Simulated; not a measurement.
# linear Te chain: one bond drawn out, part 4 of 4

How fast does the current decay across a gap in a linear Te chain?

DFT RPBE, plane waves, PAW; relaxation of a chain's period (the session's first sound run).

So far, conductance of the junction (G₀): step 4 (the open system, stretch of the bond -0.2 Å) 2.95; step 9 (stretch of the bond 1.8 Å) 0.225; step 11 (stretch of the bond 2.5 Å) 0.0403; step 12 (stretch of the bond 3.3 Å) 0.00582; step 13 (stretch of the bond 4.2 Å) 6.4e-4.

## (16) A repeat with changed settings

This step: DFT RPBE, plane waves, PAW; transmission of a junction in a chain; changed: scf.occupations.method = "fermi_dirac", scf.occupations.width = 0.2, kpoints.mp_grid.grid = [1, 1, 1], basis.ecutwfc = "700 eV".

The atoms of the transmission run (1.2 Å) are kept and the input is varied, to see whether the result depends on it.

input.yaml

```yaml
crystal:
  lattice:
    - [7.5, 0.0, 0.0]
    - [0.0, 7.5, 0.0]
    - [0.0, 0.0, 34.4553794528]
  atoms:
    - { symbol: Te, position: [0.5, 0.5, 0.0] }
    - { symbol: Te, position: [0.5, 0.5, 0.080431029] }
    - { symbol: Te, position: [0.5, 0.5, 0.160862058] }
    - { symbol: Te, position: [0.5, 0.5, 0.241293087] }
    - { symbol: Te, position: [0.5, 0.5, 0.321724116] }
    - { symbol: Te, position: [0.5, 0.5, 0.402155145] }
    - { symbol: Te, position: [0.5, 0.5, 0.517413827] }
    - { symbol: Te, position: [0.5, 0.5, 0.597844855] }
    - { symbol: Te, position: [0.5, 0.5, 0.678275884] }
    - { symbol: Te, position: [0.5, 0.5, 0.758706913] }
    - { symbol: Te, position: [0.5, 0.5, 0.839137942] }
    - { symbol: Te, position: [0.5, 0.5, 0.919568971] }
kpoints:
  mp_grid: { grid: [1, 1, 1] }
scf:
  occupations: { method: fermi_dirac, width: 0.2 }
hamiltonian:
  xc: rpbe
output:
  transmission:
    e_range: [-2, 2]
    de: 0.035
    kmesh: [1, 1]
    reduced_basis: true
    leads: [[11, 0]]
  dos: { projected: true, e_range: [-4, 3] }
  write_potential: true
  write_density: true
  volumetric_format: npy
basis:
  ecutwfc: "700 eV"
```

Command:

```bash
$ dft run input.yaml --threads 4 --pin off --max-ram 8192MiB --backend cpu --events-out ev --progress --plain --runs-dir out
```

Numbers of over 12 decimals in the logs are rounded to 6 here.

What it wrote:

```text
band count auto-derived: 132 (N_el = 192.0; filled up to band 96; 116 by the electrons, moments and atoms)
[...]
Crystal: 12 atoms, lattice volume = 1938.115 Å³
Basis set: ecut = 700 eV, 81545 PW (Γ)
Bands: 132, of which v1, the nominal top of the filled ones, is band 96 counted from 1 (95 counted from 0)
Symmetry: 16 space group operations
[...]
k-points: 1
[...]
SCF iter   1: F=—  HF=-83860.466842 eV  |F-HF|=—  |Δ(HF+E_count)|=         —  Δρ=3.25e-3  dr2=4.76e0  ethr=1.77e-3  ⟨swp⟩=24.0  Hψ=833  notcnv=0  defer=1
[...]
SCF iter   9: F=-83860.324922 eV  HF=-83860.324922 eV  |F-HF|=1.20e-8  |Δ(HF+E_count)|=   4.61e-9  Δρ=7.38e-7  dr2=2.51e-8  ethr=5.21e-11  ⟨swp⟩=89.0  Hψ=641  notcnv=0
SCF 1 converged in 9 iterations: F = -83860.324922 eV  dr2 = 2.51e-8
[...]
transmission: 56 of 336 steps passed
transmission: 112 of 336 steps passed
[...]
transmission: 336 of 336 steps passed
[...]
SCF converged after 9 iterations
Free energy (F): -83860.324922 eV
[...]
Internal energy: -83858.418717 eV  (E = F + TS)
E sigma→0 (E₀):  -83859.371819 eV
Entropy (-TS):   -1.906205 eV (-158.850 meV/atom)
Fermi energy:    -2.312931 eV
[...]
--- Band table (eV) ---
  k-point 0: bands = [... 92 lower, -2.7941, -2.6212, -2.5240, -2.5240, -2.0906, -2.0906, -1.8880, -1.8860, ... 32 higher]
--- Transmission ---
  basis      : 829 plane waves across, 56 finite elements along
  points     : 1, standing for a mesh of 1 x 1
[...]
filled         : 14.8 meV under the level at which it is neutral
    channels       : 3.000000e0 a spin
[...]
junction   : crystal 0 to crystal 0, -0.69 to 31.00 Å
    transmission   : 7.350416e-1 a spin
[...]
conductance    : 1.0116e14 S/m² at 300 K (1.0117e14 on every other energy)
[...]
resistance     : 7.4651e-3 Ω µm² beyond half of each lead's own
```

It took 55 s on 4 threads of Intel Xeon 6975P-C (Granite Rapids), shared host; peak memory 2.5 GiB; 2.6 min of CPU time.

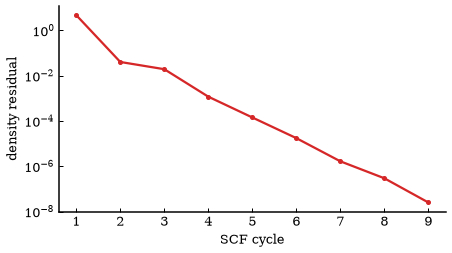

Residual by cycle in this run.

The run finished with changed settings (scf.occupations.method = "fermi_dirac", scf.occupations.width = 0.2, kpoints.mp_grid.grid = [1, 1, 1] and basis.ecutwfc = "700 eV"); it serves as a test.

## (17) The same system on other settings

This step: DFT RPBE, plane waves, PAW; transmission of a junction in a chain; changed: ecutwfc = 400, scf.max_iter = 80.

The input of the transmission run (1.2 Å) is made doubtful on purpose.

Changes to input.yaml since step 16:

```diff
@@ -19,5 +19,6 @@
 kpoints:
-  mp_grid: { grid: [1, 1, 1] }
+  mp_grid: { grid: [1, 1, 4] }
 scf:
-  occupations: { method: fermi_dirac, width: 0.2 }
+  occupations: { method: fermi_dirac, width: 0.05 }
+  max_iter: 80
 hamiltonian:
@@ -35,3 +36,2 @@
   volumetric_format: npy
-basis:
-  ecutwfc: "700 eV"
+ecutwfc: 400
```

What it wrote:

```text
Error: YAML parse error: error: line 37 column 1: unknown field `ecutwfc`, expected one of crystal, accuracy, basis, kpoints, hamiltonian, magnetization, projection, total_charge, correlation, batch, efield, external_charges, scf, relax, neb, saddle, md, ramp, phonons, dielectric, real_time, elastic, magnetic_configurations, gw, evaluate, workflow, output, checkpoint, execution
  --> <input>:37:1
   |
35 |   write_density: true
36 |   volumetric_format: npy
37 | ecutwfc: 400
   | ^ unknown field `ecutwfc`, expected one of crystal, accuracy, basis, kpoints, hamiltonian, magnetization, projection, total_charge, correlation, batch, efield, external_charges, scf, relax, neb, saddle, md, ramp, phonons, dielectric, real_time, elastic, magnetic_configurations, gw, evaluate, workflow, output, checkpoint, execution
```

Wall time 0.03 s (4 threads); peak memory 0.03 GiB.

The input was rejected at the start.

The program's message: “Error: YAML parse error: error: line 37 column 1: unknown field `ecutwfc`, expected one of crystal, accuracy, basis, kpoints, hamiltonian, magnetization, projection, total_charge, correlation, batch, …”

The change that led to it: ecutwfc = 400.

## (18) Results

```json
{"conductance, bond stretched by -0.2 Å": "2.95 G₀", "conductance, bond stretched by 0.3 Å": "2.84 G₀", "conductance, bond stretched by 0.7 Å": "2.10 G₀", "conductance, bond stretched by 1.2 Å": "0.909 G₀", "conductance, bond stretched by 1.8 Å": "0.225 G₀", "conductance, bond stretched by 2.5 Å": "0.0403 G₀", "conductance, bond stretched by 3.3 Å": "0.00582 G₀", "conductance, bond stretched by 4.2 Å": "6.4e-4 G₀", "mean slope of −ln G over the 4 widest gaps": "2.44 per Å, one decade in 0.94 Å"}
```

In words: The conductance falls from 2.95 G₀ to 6.4e-4 G₀ as the bond goes from -0.2 to 4.2 Å of stretch. If the last points tunnel through a flat barrier, the slope of 2.44 per Å, fitted over the 4 widest gaps, answers to an apparent barrier of 5.7 eV; this is no work function, since the chain's confinement and orbital character enter. The other bonds were kept at the relaxed length, so the jump to contact of a real chain is absent. Transport is coherent and elastic here: the atoms are frozen, so scattering by vibrations plays no part. Spin-orbit coupling is left out, which matters for the bands of heavy atoms. In 7 runs the program finds the step of the lead's Hamiltonian too large, so longer leads may change the transmission. One term of the program's error estimate for a conductance, of a junction or of the perfect wire, reaches 23 % in this session. The lead's cell of one atom keeps the chain straight and evenly spaced; a zigzag or dimerised form may lie lower.

[Logs are printed without paths, hosts, clocks, repeated set-up lines and the standing remarks that a program may print on its own settings, such as how far it seeks lower states.]

[Hosts, paths, dates, database ids (printed as entryN), source tags and the programs' standing remarks are cut or masked in the printed files.]
